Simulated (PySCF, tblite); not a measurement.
# C4H4O2: bond homolysis, EPR parameters, part 2 of 4

tblite 0.8.0 and PySCF 2.14.0. Atoms count from 0. Earlier steps stand in the parts before.

### Step 9. Relaxing the molecule with GFN2-xTB

This step treats C3HO radical, labelled `O=c1[c]c1` (the label fixes atoms and charge, not where charge and spin sit).

Job settings and geometry (Å):

```
{"job": {"kind": "relax", "xc": "GFN2-xTB", "basis": "xTB"}, "charge": 0, "multiplicity": 2}
C      0.552100     0.347500    -0.360800
C      1.348600    -0.360600     0.414500
C      1.973100     0.526000    -0.501800
O      2.908600     1.056900    -1.038500
H      1.447900    -1.119100     1.240100
```

Log:

```text
step      E/eV     max force
  0    -293.94390    3.364
  1    -293.89165    5.599
  2    -294.03645    1.105
  3    -294.04225    1.223
  4    -294.05485    0.304
  5    -294.05995    0.278
  6    -294.07367    0.655
  7    -294.07974    0.440
  8    -294.08183    0.131
  9    -294.08243    0.093
 10    -294.08306    0.132
 11    -294.08333    0.086
 12    -294.08341    0.022
 13    -294.08342    0.008
```

The steps of the relaxation: (the energy doesn't fall at every step)

```csv
step,energy from step 0 (eV),largest force (eV/Å)
0,0.0000,3.3637
1,0.0522,5.5988
2,-0.0926,1.1053
3,-0.0984,1.2226
4,-0.1110,0.3039
5,-0.1161,0.2784
6,-0.1298,0.6549
7,-0.1358,0.4402
8,-0.1379,0.1307
9,-0.1385,0.0933
10,-0.1392,0.1317
11,-0.1394,0.0858
12,-0.1395,0.0225
13,-0.1395,0.0078
```

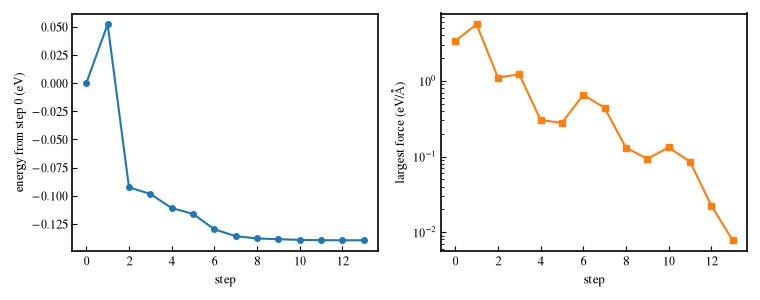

Energy and force, step by step.

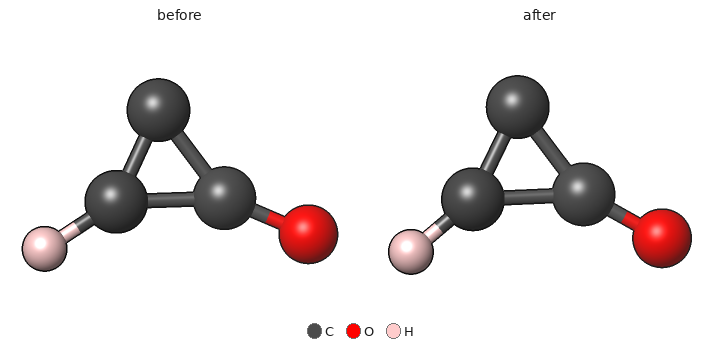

Before and after, at one scale.

Close pairs (by a distance rule), those that changed most:

```
 bond  before (Å)  after (Å)  change (Å)
C1–H4       1.126      1.065      -0.060
C1–C2       1.420      1.454      +0.035
C0–C1       1.318      1.339      +0.022
C2–O3       1.202      1.181      -0.021
C0–C2       1.439      1.431      -0.008
```

The next job starts from the end point, and lists it.

### Step 10. Harmonic vibrations with GFN2-xTB

Job settings and geometry (Å):

```
{"job": {"kind": "ir", "xc": "GFN2-xTB", "basis": "xTB"}, "charge": 0, "multiplicity": 2}
C      0.523620     0.358587    -0.375680
C      1.310357    -0.367928     0.428954
C      1.935853     0.540120    -0.519530
O      2.926895     0.995992    -0.972893
H      1.533679    -1.076044     1.192678
```

Log:

```text
mode    cm-1     km/mol
  1     433.3     19.89
  2     494.6     21.97
  3     740.7     31.93
  4     754.0     39.76
  5     901.5      4.89
  6     954.7     10.32
  7    1595.0     19.54
  8    2052.4    572.00
  9    3202.8      2.61
ZPE 66.567  H(298)-E 78.577  G(298)-E -1.338 kJ/mol  S 268.04 J/(mol K)
```

Which atoms move in the most intense modes:

```csv
cm⁻¹,km/mol,atoms
433,19.9,"C2 48 %, O3 26 %"
495,22.0,"C2 73 %, O3 15 %"
741,31.9,"H4 50 %, C2 23 %, C0 13 %, C1 12 %"
754,39.8,"H4 72 %, C1 23 %"
902,4.9,"H4 32 %, C1 30 %, C0 29 %"
955,10.3,"O3 35 %, C0 28 %, C1 26 %"
1595,19.5,"C0 46 %, C1 41 %"
2052,572.0,"C2 67 %, O3 25 %"
```

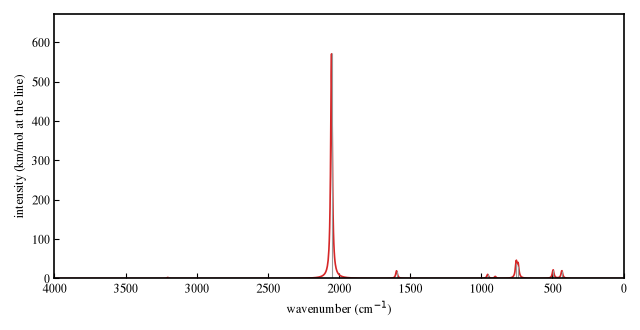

The infrared spectrum from these modes, unscaled. Lines are broadened to a width of 14 cm⁻¹ (Lorentzian).

### Step 11. Relaxing the molecule at PBE0-D3(BJ)/def2-SVP

This step treats C3HO radical, labelled `O=c1[c]c1` (the label fixes atoms and charge, not where charge and spin sit).

Job settings and geometry (Å):

```
{"job": {"xc": "PBE0", "basis": "def2-SVP", "d3": "d3bj", "grid": 1, "kind": "geom"}, "charge": 0, "multiplicity": 2}
C      0.523620     0.358587    -0.375680
C      1.310357    -0.367928     0.428954
C      1.935853     0.540120    -0.519530
O      2.926895     0.995992    -0.972893
H      1.533679    -1.076044     1.192678
```

Log:

```text
step   0  E = -189.62725030  max force = 0.019338
step   1  E = -189.62806849  max force = 0.003147
step   2  E = -189.62808129  max force = 0.000284
optimisation converged
```

Wall time 13 s (1 thread of AMD EPYC, shared host).

Along the way:

```
step  energy from step 0 (eV)  largest force component (eV/Å)
   0                   0.0000                          0.9944
   1                  -0.0223                          0.1618
   2                  -0.0226                          0.0146
```

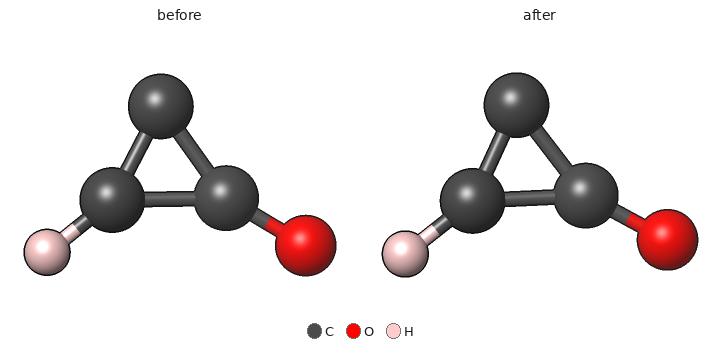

Before and after, at one scale.

Close pairs (by a distance rule), those that changed most:

| bond | before (Å) | after (Å) | change (Å) |
| --- | --- | --- | --- |
| C1–H4 | 1.065 | 1.092 | +0.027 |
| C0–C2 | 1.431 | 1.449 | +0.017 |
| C1–C2 | 1.454 | 1.446 | -0.008 |
| C0–C1 | 1.339 | 1.335 | -0.004 |
| C2–O3 | 1.181 | 1.185 | +0.004 |

The end geometry:

```xyz
5
C3HO
C     0.50470    0.33823   -0.33637
C     1.34256   -0.36926    0.42569
C     1.92496    0.55014   -0.52661
O     2.89192    1.03416   -1.01221
H     1.56380   -1.10301    1.20356
```

```
                         at the end point                 value
  point group (found at 0.08 Å tolerance)                    Cs
rotational constants (GHz, main isotopes)  37.915, 8.199, 6.741
                        dipole moment (D)                  2.72
                                     ⟨S²⟩                 0.756
```

### Step 12. Single point (CH₃O radical): M06-2X/def2-TZVP

Geometry: PBE0-D3(BJ)/def2-SVP.

Job settings and geometry (Å):

```
{"job": {"kind": "sp", "xc": "M06-2X", "basis": "def2-TZVP", "grid": 3}, "charge": 0, "multiplicity": 2}
C     -1.640621    -0.083644     0.068962
O     -0.721017     0.572756    -0.667816
H     -1.615706     0.113668     1.160654
H     -2.659543     0.141381    -0.321682
H     -1.541785    -1.179512    -0.107255
```

Log:

```text
coarse grid: 17776 points
cycle   1  E = -114.9388231470  dE =  9.676e-02  |g| = 4.090e-01  |ddm| = 1.024e+00
cycle   2  E = -114.9003291958  dE =  3.849e-02  |g| = 5.997e-01  |ddm| = 5.955e-01
cycle   3  E = -115.0350993803  dE = -1.348e-01  |g| = 6.222e-02  |ddm| = 3.578e-01
cycle   4  E = -115.0393185793  dE = -4.219e-03  |g| = 2.046e-02  |ddm| = 7.683e-02
cycle   5  E = -115.0402186961  dE = -9.001e-04  |g| = 5.869e-03  |ddm| = 3.534e-02
cycle   6  E = -115.0402951156  dE = -7.642e-05  |g| = 1.776e-03  |ddm| = 1.228e-02
cycle   7  E = -115.0402974869  dE = -2.371e-06  |g| = 7.070e-04  |ddm| = 1.913e-03
final grid: 57624 points
cycle   8  E = -115.0406061505  dE = -2.237e-06  |g| = 8.148e-04  |ddm| = 2.857e-03
cycle   9  E = -115.0406062301  dE = -7.955e-08  |g| = 7.624e-04  |ddm| = 7.707e-04
cycle  10  E = -115.0406064660  dE = -2.360e-07  |g| = 9.971e-05  |ddm| = 3.758e-04
cycle  11  E = -115.0406064786  dE = -1.252e-08  |g| = 6.586e-05  |ddm| = 1.210e-04
cycle  12  E = -115.0406064892  dE = -1.068e-08  |g| = 4.273e-05  |ddm| = 1.081e-04
cycle  13  E = -115.0406065028  dE = -1.355e-08  |g| = 4.062e-05  |ddm| = 1.461e-04
cycle  14  E = -115.0406065222  dE = -1.940e-08  |g| = 3.917e-05  |ddm| = 2.168e-04
cycle  15  E = -115.0406066134  dE = -9.116e-08  |g| = 3.171e-05  |ddm| = 1.160e-03
cycle  16  E = -115.0406067288  dE = -1.155e-07  |g| = 1.763e-05  |ddm| = 2.236e-03
cycle  17  E = -115.0406067625  dE = -3.370e-08  |g| = 8.380e-06  |ddm| = 1.574e-03
cycle  18  E = -115.0406067649  dE = -2.402e-09  |g| = 2.865e-06  |ddm| = 4.281e-04
converged SCF energy = -115.0406067649
```

Wall time 11 s (1 thread of AMD EPYC, shared host).

### Step 13. Single point (C3HO radical): M06-2X/def2-TZVP

Geometry: PBE0-D3(BJ)/def2-SVP.

Job settings and geometry (Å):

```
{"job": {"kind": "sp", "xc": "M06-2X", "basis": "def2-TZVP", "grid": 3}, "charge": 0, "multiplicity": 2}
C      0.504698     0.338234    -0.336373
C      1.342562    -0.369261     0.425686
C      1.924959     0.550144    -0.526614
O      2.891917     1.034156    -1.012209
H      1.563804    -1.103007     1.203557
```

Log:

```text
coarse grid: 23192 points
cycle   1  E = -189.8762852659  dE =  9.738e-01  |g| = 4.909e-01  |ddm| = 1.466e+00
cycle   2  E = -189.6413092666  dE =  2.350e-01  |g| = 9.504e-01  |ddm| = 9.610e-01
cycle   3  E = -189.9794967123  dE = -3.382e-01  |g| = 6.311e-02  |ddm| = 6.925e-01
cycle   4  E = -189.9803808524  dE = -8.841e-04  |g| = 5.165e-02  |ddm| = 9.094e-02
cycle   5  E = -189.9817063629  dE = -1.326e-03  |g| = 1.015e-02  |ddm| = 5.018e-02
cycle   6  E = -189.9817612473  dE = -5.488e-05  |g| = 5.282e-03  |ddm| = 1.443e-02
cycle   7  E = -189.9817797997  dE = -1.855e-05  |g| = 1.788e-03  |ddm| = 6.486e-03
cycle   8  E = -189.9817841003  dE = -4.301e-06  |g| = 6.101e-04  |ddm| = 4.546e-03
final grid: 66248 points
cycle   9  E = -189.9822235259  dE = -4.819e-06  |g| = 1.041e-03  |ddm| = 7.723e-03
cycle  10  E = -189.9822231780  dE =  3.479e-07  |g| = 1.663e-03  |ddm| = 1.808e-03
cycle  11  E = -189.9822241986  dE = -1.021e-06  |g| = 1.818e-04  |ddm| = 1.050e-03
cycle  12  E = -189.9822242608  dE = -6.225e-08  |g| = 1.277e-04  |ddm| = 4.287e-04
cycle  13  E = -189.9822242784  dE = -1.756e-08  |g| = 5.120e-05  |ddm| = 1.692e-04
cycle  14  E = -189.9822242856  dE = -7.277e-09  |g| = 1.705e-05  |ddm| = 1.740e-04
converged SCF energy = -189.9822242856
```

It took 23 s on 1 thread of AMD EPYC, shared host.

### Step 14. Relaxing the molecule at PBE0-D3(BJ)/def2-SVP

This step treats CH₃ radical, labelled `[CH3]` (the label fixes atoms and charge, not where charge and spin sit).

Job settings and geometry (Å):

```
{"job": {"xc": "PBE0", "basis": "def2-SVP", "d3": "d3bj", "grid": 1, "kind": "geom"}, "charge": 0, "multiplicity": 2}
C     -1.867782    -0.259487     0.197522
H     -1.531596     0.169419     1.115288
H     -2.610848     0.239169    -0.384183
H     -1.457775    -1.185230    -0.140391
```

Log:

```text
step   0  E = -39.75282821  max force = 0.014928
step   1  E = -39.75392356  max force = 0.000635
step   2  E = -39.75392580  max force = 0.000039
optimisation converged
```

Run time: 1.6 s. Hardware: 1 thread of AMD EPYC, shared host.

Relaxation path:

```csv
step,energy from step 0 (eV),largest force component (eV/Å)
0,0.0000,0.7676
1,-0.0298,0.0327
2,-0.0299,0.0020
```

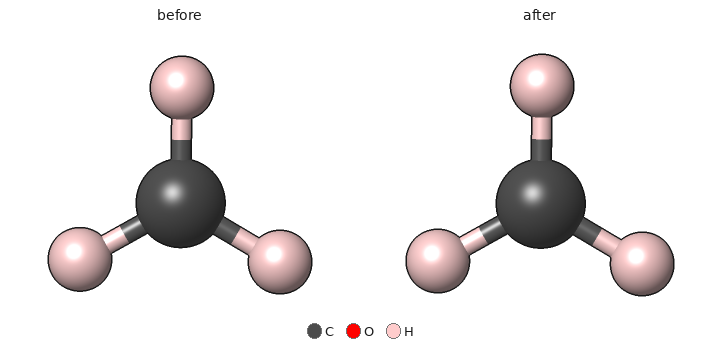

Before and after, at one scale.

Close pairs (by a distance rule), those that changed most:

| bond | before (Å) | after (Å) | change (Å) |
| --- | --- | --- | --- |
| C0–H2 | 1.067 | 1.090 | +0.023 |
| C0–H1 | 1.067 | 1.090 | +0.023 |
| C0–H3 | 1.067 | 1.090 | +0.023 |

Final coordinates:

| atom | x (Å) | y (Å) | z (Å) |
| --- | --- | --- | --- |
| C0 | -1.86766 | -0.25958 | 0.19751 |
| H1 | -1.52532 | 0.17906 | 1.13525 |
| H2 | -2.62713 | 0.24906 | -0.39706 |
| H3 | -1.44856 | -1.20538 | -0.14716 |

| at the end point | value |
| --- | --- |
| point group (found at 0.08 Å tolerance) | D3h |
| rotational constants (GHz, main isotopes) | 281.2, 281.2, 140.6 |
| dipole moment (D) | 0.00 |
| ⟨S²⟩ | 0.754 |

### Step 15. Optimising the geometry with GFN2-xTB

This step treats C₃HO₂ radical, labelled `[O]c1cc1=O` (the label fixes atoms and charge, not where charge and spin sit).

Job settings and geometry (Å):

```
{"job": {"kind": "relax", "xc": "GFN2-xTB", "basis": "xTB"}, "charge": 0, "multiplicity": 2}
O     -0.689900     0.598400    -0.670700
C      0.525200     0.362300    -0.378500
C      1.376800    -0.376900     0.440700
C      1.953200     0.548200    -0.525600
O      2.907800     1.038500    -1.006600
H      1.440200    -1.117000     1.220000
```

Log:

```text
step      E/eV     max force
  0    -405.99530    6.087
  1    -406.34445    6.600
  2    -406.61108    2.668
  3    -406.68074    3.657
  4    -406.77610    1.319
  5    -406.80796    0.922
  6    -406.82464    0.404
  7    -406.83938    0.172
  8    -406.84244    0.152
  9    -406.84393    0.133
 10    -406.84497    0.107
 11    -406.84568    0.080
 12    -406.84628    0.099
 13    -406.71412    4.357
 14    -406.84656    0.083
 15    -406.84680    0.067
 16    -406.79506    3.726
 17    -406.84764    0.120
 18    -406.84877    0.211
 19    -406.84549    0.087
 20    -406.84551    0.086
 21    -406.84551    0.080
 22    -406.84551    0.082
 23    -406.84551    0.080
 24    -406.84551    0.081
 25    -406.84550    0.077
 26    -406.84549    0.073
 27    -406.84555    0.099
 28    -406.84556    0.101
 29    -406.78401    1.782
 30    -406.84553    0.114
 31    -406.84548    0.129
 32    -406.84575    0.108
 33    -406.84579    0.122
 34    -406.63973    2.292
 35    -406.84585    0.121
 36    -406.84592    0.120
 37    -406.66296    2.235
 38    -406.84605    0.101
 39    -406.84616    0.085
 40    -406.84456    0.215
 41    -406.84667    0.026
 42    -406.84684    0.035
 43    -406.84691    0.055
 44    -406.84693    0.044
 45    -406.84697    0.032
 46    -406.84703    0.064
 47    -406.84707    0.088
 48    -406.84710    0.087
 49    -406.84713    0.063
 50    -406.84716    0.018
 51    -406.84717    0.003
```

Along the way: (not every step is listed) (the energy doesn't fall at every step)

```
step  energy from step 0 (eV)  largest force (eV/Å)
   0                   0.0000                6.0867
   1                  -0.3492                6.5996
   2                  -0.6158                2.6677
   3                  -0.6854                3.6572
   4                  -0.7808                1.3185
   5                  -0.8127                0.9216
   6                  -0.8293                0.4039
   7                  -0.8441                0.1721
   8                  -0.8471                0.1524
  11                  -0.8504                0.0801
  14                  -0.8513                0.0831
  17                  -0.8523                0.1205
  20                  -0.8502                0.0861
  23                  -0.8502                0.0800
  26                  -0.8502                0.0725
  29                  -0.7887                1.7822
  32                  -0.8505                0.1081
  35                  -0.8505                0.1213
  38                  -0.8508                0.1006
  41                  -0.8514                0.0260
  44                  -0.8516                0.0439
  46                  -0.8517                0.0635
  47                  -0.8518                0.0881
  48                  -0.8518                0.0873
  49                  -0.8518                0.0634
  50                  -0.8519                0.0185
  51                  -0.8519                0.0030
```

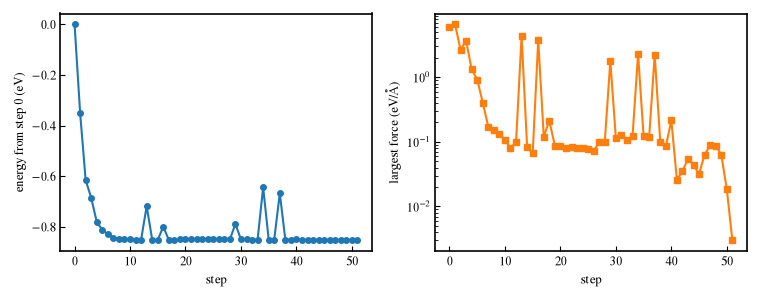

Energy and force, step by step.

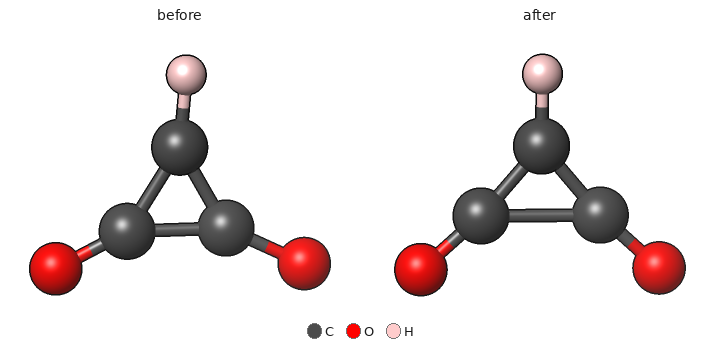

Before and after, at one scale.

Distances of close pairs at the start and the end, largest changes first:

```csv
bond,before (Å),after (Å),change (Å)
C1–C3,1.448,1.747,+0.300
C2–C3,1.457,1.353,-0.103
O0–C1,1.272,1.178,-0.094
C1–C2,1.394,1.353,-0.040
C2–H5,1.077,1.070,-0.007
C3–O4,1.176,1.178,+0.002
```

The final coordinates are the input of the step that follows.

### Step 16. Harmonic vibrations with GFN2-xTB

Job settings and geometry (Å):

```
{"job": {"kind": "ir", "xc": "GFN2-xTB", "basis": "xTB"}, "charge": 0, "multiplicity": 2}
O     -0.618859     0.693839    -0.769422
C      0.352017     0.253807    -0.268588
C      1.357785    -0.349722     0.406435
C      2.082435     0.448056    -0.412061
O      2.836892     1.082376    -1.056594
H      1.503030    -1.074834     1.179590
```

Log:

```text
mode    cm-1     km/mol
  1     186.8      1.98
  2     215.4      8.28
  3     432.5     17.00
  4     449.0     29.19
  5     486.4      0.00
  6     553.0     71.62
  7     941.1     24.03
  8    1098.3      0.29
  9    1207.3     16.14
 10    2061.8   1253.89
 11    2206.6    282.06
 12    3108.9      7.70
ZPE 77.441  H(298)-E 93.061  G(298)-E 4.664 kJ/mol  S 296.49 J/(mol K)
```

Which atoms move in the most intense modes:

```
cm⁻¹  km/mol                               atoms
 215     8.3                    O4 38 %, O0 38 %
 432    17.0                    C1 38 %, C3 38 %
 449    29.2  C3 31 %, C1 30 %, H5 11 %, C2 11 %
 553    71.6                    H5 73 %, C2 24 %
 941    24.0                             H5 74 %
1207    16.1           C2 54 %, O0 20 %, O4 20 %
2062  1253.9  C1 35 %, C3 35 %, O0 13 %, O4 13 %
2207   282.1  C3 34 %, C1 34 %, O4 11 %, O0 11 %
```

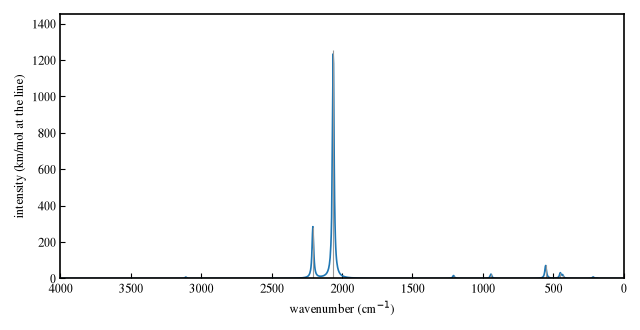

The infrared spectrum from these modes, unscaled. Lines are broadened to a width of 14 cm⁻¹ (Lorentzian).

### Step 17. Optimising the geometry at PBE0-D3(BJ)/def2-SVP

This step treats C₃HO₂ radical, labelled `[O]c1cc1=O` (the label fixes atoms and charge, not where charge and spin sit).

The job, as its differences from that of step 16:

```diff
@@ -1,2 +1,2 @@
-{"job": {"kind": "ir", "xc": "GFN2-xTB", "basis": "xTB"}, "charge": 0, "multiplicity": 2}
+{"job": {"xc": "PBE0", "basis": "def2-SVP", "d3": "d3bj", "grid": 1, "kind": "geom"}, "charge": 0, "multiplicity": 2}
 O     -0.618859     0.693839    -0.769422
```

Log:

```text
step   0  E = -264.77784807  max force = 0.015580
step   1  E = -264.77666590  max force = 0.020987
step   2  E = -264.78146791  max force = 0.011708
step   3  E = -264.78239829  max force = 0.004177
step   4  E = -264.78271372  max force = 0.001787
step   5  E = -264.78271906  max force = 0.000224
optimisation converged
```

It took 36 s on 1 thread of AMD EPYC, shared host.

Relaxation path: (the energy doesn't fall at every step)

| step | energy from step 0 (eV) | largest force component (eV/Å) |
| --- | --- | --- |
| 0 | 0.0000 | 0.8012 |
| 1 | 0.0322 | 1.0792 |
| 2 | -0.0985 | 0.6020 |
| 3 | -0.1238 | 0.2148 |
| 4 | -0.1324 | 0.0919 |
| 5 | -0.1325 | 0.0115 |

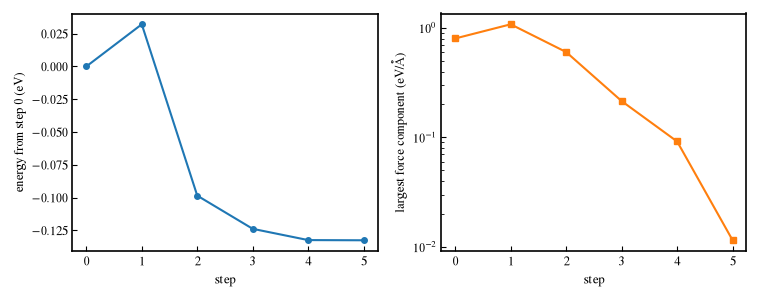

Energy and largest force along the relaxation.

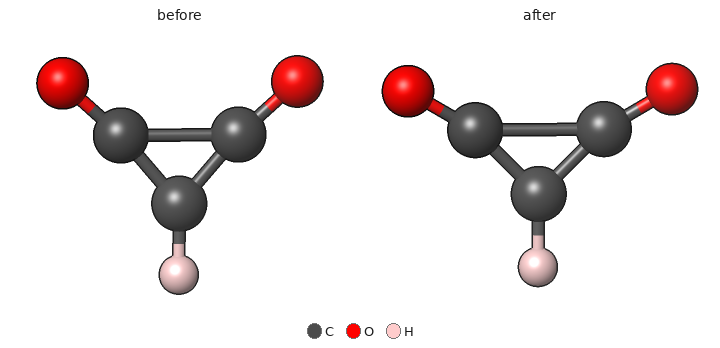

The geometry before (left) and after (right).

Close pairs (by a distance rule), those that changed most:

```csv
bond,before (Å),after (Å),change (Å)
C1–C3,1.747,1.916,+0.168
C2–H5,1.070,1.104,+0.034
C2–C3,1.353,1.366,+0.012
C1–C2,1.353,1.366,+0.012
O0–C1,1.178,1.171,-0.006
C3–O4,1.178,1.171,-0.006
```

Where it ended (Å):

```
O    -0.8171    0.6223   -0.6111
C     0.2611    0.3019   -0.2840
C     1.3397   -0.2846    0.3141
C     2.1596    0.4816   -0.4643
O     3.0795    0.9910   -0.9808
H     1.4868   -1.0497    1.0963
```

```csv
at the end point,value
point group (found at 0.08 Å tolerance),C2v
"rotational constants (GHz, main isotopes)","18.918, 3.470, 2.932"
dipole moment (D),2.06
⟨S²⟩,0.754
```

### Step 18. Single point (CH₃ radical): M06-2X/def2-TZVP

Geometry: PBE0-D3(BJ)/def2-SVP.

Job settings and geometry (Å):

```
{"job": {"kind": "sp", "xc": "M06-2X", "basis": "def2-TZVP", "grid": 3}, "charge": 0, "multiplicity": 2}
C     -1.867657    -0.259578     0.197506
H     -1.525317     0.179060     1.135253
H     -2.627128     0.249059    -0.397058
H     -1.448562    -1.205379    -0.147162
```

Log:

```text
coarse grid: 12600 points
cycle   1  E = -39.8186869493  dE = -1.898e-01  |g| = 8.010e-02  |ddm| = 8.031e-01
cycle   2  E = -39.8226809442  dE = -3.994e-03  |g| = 3.315e-02  |ddm| = 9.937e-02
cycle   3  E = -39.8232887094  dE = -6.078e-04  |g| = 1.687e-02  |ddm| = 3.076e-02
cycle   4  E = -39.8234719124  dE = -1.832e-04  |g| = 2.909e-03  |ddm| = 1.267e-02
cycle   5  E = -39.8234854720  dE = -1.356e-05  |g| = 5.905e-04  |ddm| = 5.648e-03
cycle   6  E = -39.8234860082  dE = -5.362e-07  |g| = 4.797e-05  |ddm| = 1.304e-03
final grid: 43544 points
cycle   7  E = -39.8237121273  dE = -1.791e-06  |g| = 4.604e-04  |ddm| = 1.652e-03
cycle   8  E = -39.8237122098  dE = -8.255e-08  |g| = 2.945e-04  |ddm| = 4.580e-04
cycle   9  E = -39.8237122547  dE = -4.489e-08  |g| = 5.548e-05  |ddm| = 1.945e-04
cycle  10  E = -39.8237122581  dE = -3.411e-09  |g| = 1.214e-05  |ddm| = 8.137e-05
converged SCF energy = -39.8237122581
```

Wall time 2.4 s (1 thread of AMD EPYC, shared host).

[end of part 2 of 4]
